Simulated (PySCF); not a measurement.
# EPR calculation, with input and output: C$_{3}$H$_{7}$Ge$_{2}$S

C$_{3}$H$_{7}$Ge$_{2}$S, multiplicity 2, SMILES CC#[C][GeH2][GeH][SH], computed with UKS B3LYP, def2-TZVP-core on Ge, pcH-1 on C H S, non-relativistic, mean-field spin-orbit, GIAO (PySCF 2.14.0).

It belongs to a series of runs on one base structure; here: H removed from Ge.

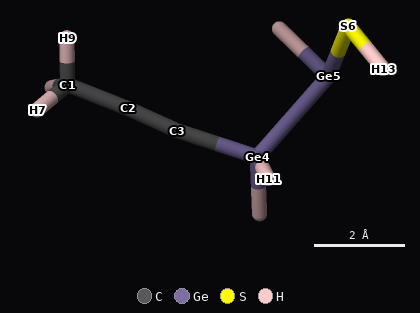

*The structure as given in the input (stick view, seen on its broad side; atoms are numbered from 1 in the order of the input). Sticks mark near contacts.*

**The input**
```
{"job": {"kind": "epr", "basis": "pcH-1"}, "charge": 0, "multiplicity": 2}
C      2.998611     0.070686     0.684469
C      1.696595     0.272570     0.092474
C      0.629035     0.485348    -0.432571
Ge    -1.105859     0.625916    -1.176894
Ge    -2.520121    -1.395689    -0.586571
S     -3.459253    -0.748758     1.348463
H      3.528452     1.019939     0.759722
H      3.581512    -0.613082     0.067941
H      2.889118    -0.353826     1.682158
H     -0.898357     0.785563    -2.677048
H     -1.658421     1.971757    -0.722004
H     -1.393749    -2.247295     0.146109
H     -4.291952     0.127358     0.796026
```

The first line tells a small driver script what to run in PySCF; the rest is the geometry in Å.

Hardware: 1 CPU thread, shared host.

Launch command:
```bash
OMP_NUM_THREADS=1 python <driver script> task.json out
```

**What the program printed**
```
UKS, coarse grid
  cycle   1  E = -4670.63428779  |g| = 1.88e+00
  cycle   2  E = -4670.35029591  |g| = 1.37e+00
  cycle   3  E = -4670.64496901  |g| = 6.55e-01
  cycle   4  E = -4670.80387762  |g| = 1.35e-01
  cycle   5  E = -4670.81236127  |g| = 5.76e-02
  cycle   6  E = -4670.81359231  |g| = 2.62e-02
  cycle   7  E = -4670.81391912  |g| = 9.09e-03
  cycle   8  E = -4670.81395664  |g| = 2.94e-03
  cycle   9  E = -4670.81396295  |g| = 9.39e-04
UKS, final grid
  cycle   1  E = -4670.81396181  |g| = 1.06e-03
  cycle   2  E = -4670.81396079  |g| = 1.79e-03
  cycle   3  E = -4670.81396240  |g| = 4.19e-04
  cycle   4  E = -4670.81396249  |g| = 7.33e-05
  cycle   5  E = -4670.81396250  |g| = 4.66e-05
  cycle   6  E = -4670.81396250  |g| = 2.63e-05
E = -4670.81396250 Eh   <S^2> = 0.7539 (exact 0.7500)
g shifts (ppm)      1          2          3
  rmc          -188       -188       -188
  gc              6        -22        -34
  oz_so        1321      18190      35922
  total        1139      17979      35700
hyperfine (MHz)  atom isotope    a_iso     a_fc   dipolar eigenvalues
    0   13C      -2.11      -2.11     -0.32      0.07      0.24
    1   13C       7.64       7.71     -5.45     -5.34     10.78
    2   13C      25.76      25.66     -4.10     -1.99      6.09
    3  73Ge     -78.42     -79.19    -16.57      8.11      8.46
    4  73Ge    -208.91    -210.81    -45.56     21.61     23.95
    5   33S       6.54       5.11    -23.99    -21.29     45.28
    6    1H       8.85       8.85     -0.64     -0.56      1.20
    7    1H       0.70       0.70     -0.55     -0.50      1.05
    8    1H       6.85       6.85     -0.67     -0.35      1.02
    9    1H       5.20       5.18     -2.42     -0.40      2.81
   10    1H      25.64      25.61     -2.26     -0.12      2.38
   11    1H      65.77      65.64     -4.63     -0.09      4.72
   12    1H      -3.42      -3.71     -4.41     -0.88      5.29
```

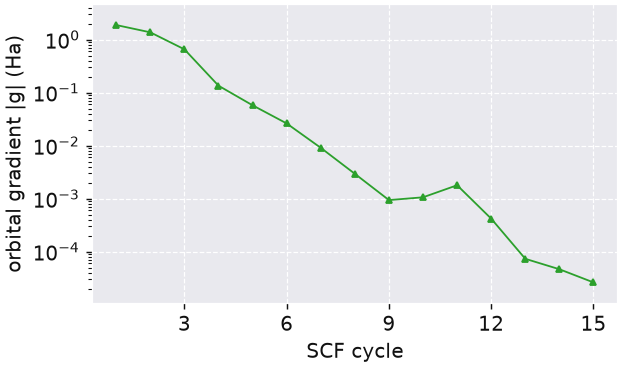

*Convergence of the self-consistent field: orbital gradient |g| against the SCF cycle.*

All cycles printed in the log are drawn one after another.

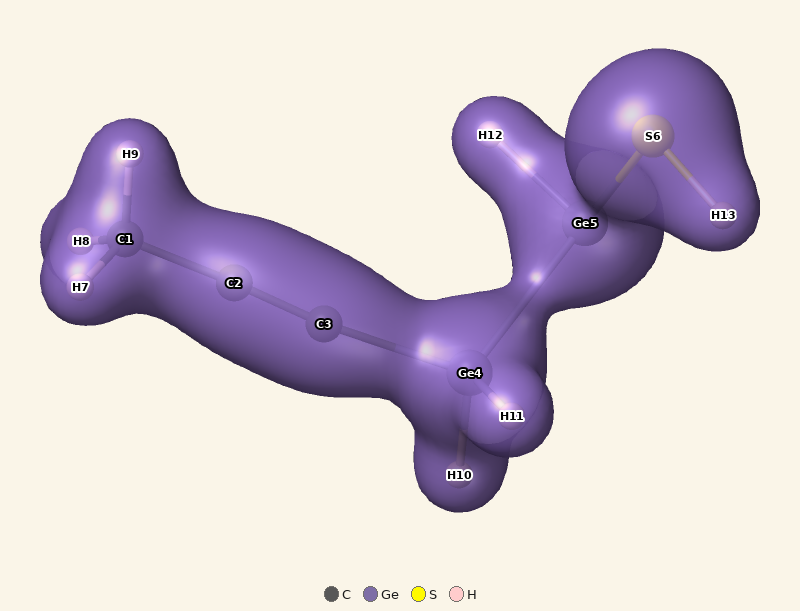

*Isosurface of the total electron density at 0.4 e/Å³ (purple), seen face on.*

At this value the surface is in one piece. On the grid the lowest density along these lines, outside the cores, is 2.7 e/Å³ (C–C, 1.21 Å), 0.89 e/Å³ (C–Ge, 1.89 Å), 0.65 e/Å³ (Ge–S, 2.25 Å) and 0.47 e/Å³ (Ge–Ge, 2.54 Å).

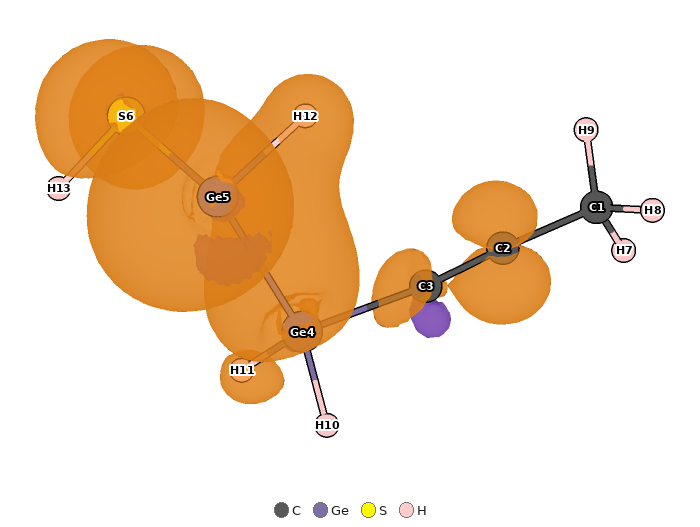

*Isosurfaces of the spin density (α minus β) at +0.01 (orange) and −0.01 e/Å³ (purple), seen at an oblique angle.*

The unpaired spin (1 electron) lies mostly on Ge5 (about 0.5), S6 (about 0.2) and Ge4 (about 0.1), in electrons by Hirshfeld's partition.

**Results in brief**

```tsv
quantity	value
outcome	converged
total energy	−4670.813962 hartree
⟨S²⟩	0.754
isotropic g	2.0206
wall time	10 min
peak memory	1.4 GiB
```

Hardware used: one thread of Arm Neoverse N1. The machine was shared with other jobs.
